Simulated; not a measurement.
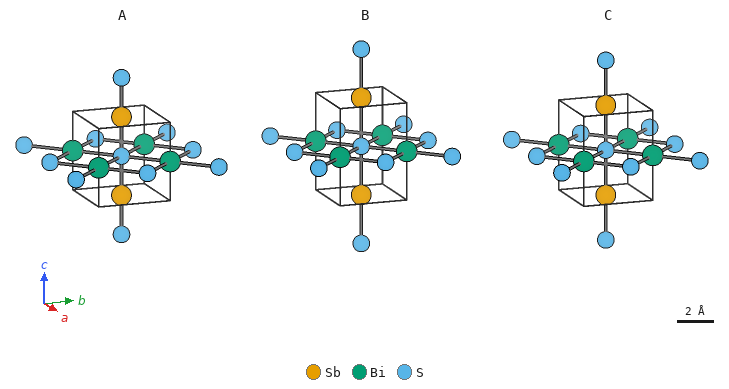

3 geometries from one relaxation of a crystal of BiSbS (a generated structure, set up in P4/mmm) (coarse preliminary run), in shuffled order. A ball-and-stick model of the cell of the calculation, seen slightly off an axis.

The calculation used an electronic-structure code, DFT PBE, scalar-relativistic, plane waves, PAW. (plane-wave cutoff 420 eV; k-point mesh 4 × 4 × 4; occupations gaussian; smearing width 0.1 eV; no spin polarisation; cell and atoms relaxed; force threshold 0.04 eV/Å; at most 70 steps)

Q: Order the frames from highest to lowest energy.

A: A, C, B. They are steps 0, 3, 10, at +669 meV per atom, +84.2 meV per atom relative to the last. The atoms keep their places relative to the cell (all moves are under 0.005 Å). Cell: a = b 4.256 → 3.974 Å (−6.6 %), c 4.519 → 5.604 Å (+24.0 %). Volume +8.2 %. Near-neighbour distances that change, for instance: S–Sb 2.259 → 2.802 Å, Bi–S 3.009 → 2.810 Å. The space group stays P4/mmm (No. 123). After 8 accepted moves (10 points after the start) the energy has fallen by 669 meV per atom. All forces vanish by symmetry, so only the cell relaxes. Pressure: 11.41 GPa at the start and 0.00 GPa at the end. At 2 points the geometry stayed and the basis and grid were re-selected for the new cell (energy shift of 11.7 meV per atom at most each time).

The PBE cell relaxation behind this (3 atoms in its input) took 52 s (wall time) on one thread of Intel Xeon at 2.5 GHz (Skylake/Cascade Lake), with a peak memory of 0.4 GiB. Command: `dft run input.yaml --threads 1 --pin off --max-ram 2560MiB --backend cpu --events-out ev --progress --plain --runs-dir out`. The host was shared, so the time is rough. The program was a development build.
